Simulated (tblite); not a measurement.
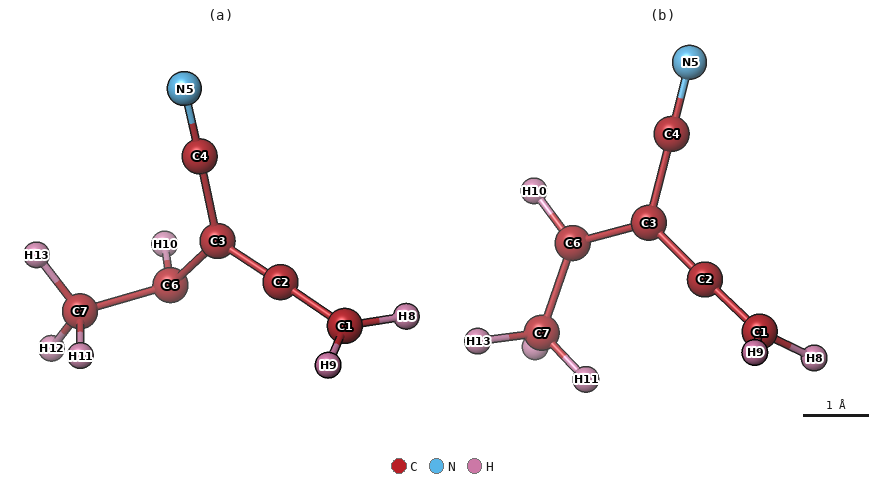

The structure of C$_{6}$H$_{6}$N (multiplicity 2) before (left) and after (right) a relaxation, at one scale.

A ball-and-stick model, seen from a free direction.

These are results of tblite 0.8.0, GFN2-xTB geometry optimisation, gas phase, not measurements. 

Question: Describe what moved and what it gained.

Answer: The largest move after the best rigid fit is that of H10, 1.71 Å. Largest moves by element: H 1.71 Å, N 1.23 Å, C 1.01 Å. Near-neighbour distances that change, for instance: C3–C6 1.481 → 1.390 Å, C2–C3 1.280 → 1.353 Å, C1–C2 1.327 → 1.286 Å, C6–H10 1.113 → 1.079 Å. Bond angles that change, for instance: H8–C1–H9 128.8° → 115.0°, C7–C6–H10 107.0° → 118.2°, C3–C6–C7 112.8° → 123.4°. Over 118 geometry steps the energy falls by 120.3 kJ/mol. Cost: 0.88 s on 1 thread of Arm Neoverse N1 (shared host).
